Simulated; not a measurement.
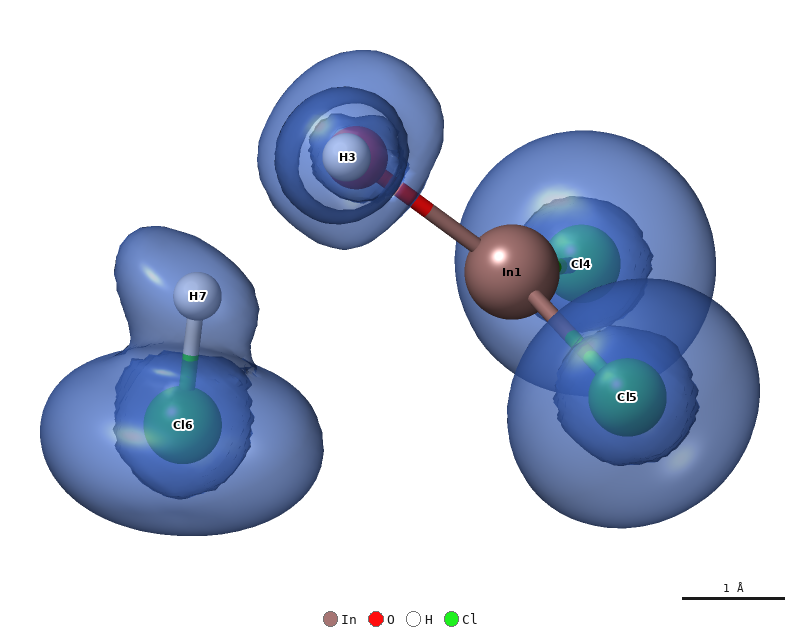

Figure 1: Cl2HInO···HCl. Isosurface of the ELF at 0.75 (blue), seen from one side. Core shells and regions of very low density are left out.

Core potentials replace the inner electrons of In; not at a stationary point (largest force 1.2 eV/Å).

Level of theory: RKS PBE0-D4/def2-SVP.

Input

```
crystal:
  periodic: [false, false, false]
  atoms:
    - { symbol: In, position_ang: [0.0, 0.0, 0.0] }
    - { symbol: O, position_ang: [0.0, 0.0, 2.34] }
    - { symbol: H, position_ang: [-0.9095, -0.2814, 2.6771] }
    - { symbol: Cl, position_ang: [2.113, 0.0, -1.22] }
    - { symbol: Cl, position_ang: [-2.113, 0.0, -1.22] }
    - { symbol: Cl, position_ang: [0.5844, 2.5337, 0.864] }
    - { symbol: H, position_ang: [0.3027, 1.3126, 2.092] }
basis:
  gaussian: { orbitals: def2-SVP }
hamiltonian:
  xc: pbe0
  dispersion: d4
relax:
  f_tol: 0.15
  max_steps: 25
  restrain:
    - { distance: [0, 5], at: 3.64, k: 30.0 }
    - { distance: [6, 1], at: 2.21, k: 30.0 }
    - { distance: [0, 1], at: 1.99, k: 30.0 }
    - { distance: [6, 5], at: 1.37, k: 30.0 }
output:
  orbitals: {}
```

Command:

```sh
dft run input.yaml --threads 2 --pin off --max-ram 3072MiB --backend cpu --events-out ev --progress --plain --runs-dir out
```

The fields are those of the run's last geometry, not of the input's.

Question: Describe the localisation domains.

Answer: At this value the surface marks out two regions wrapped around Cl (the valence shell of each), one joined region spread over several atoms (Cl, H), in which their bonds and any lone pairs are merged and one joined region spread over several atoms (H, O), in which their bonds and any lone pairs are merged.

Values along some short contacts:
O2···H7 (2.20 Å): the ELF dips to about 0.10 between them. In–O (1.99 Å): the ELF peaks at about 0.85 in the valence shell of O, 0.6 Å from its nucleus, and drops to about 0.10 between the two atoms.

Time and hardware: the PBE0-D4/def2-SVP relaxation behind this (7 atoms in its input) took 26 s of wall time on 2 threads of Arm Neoverse V2, with a peak memory of 0.28 GiB. The host was shared, and the program was a development build.
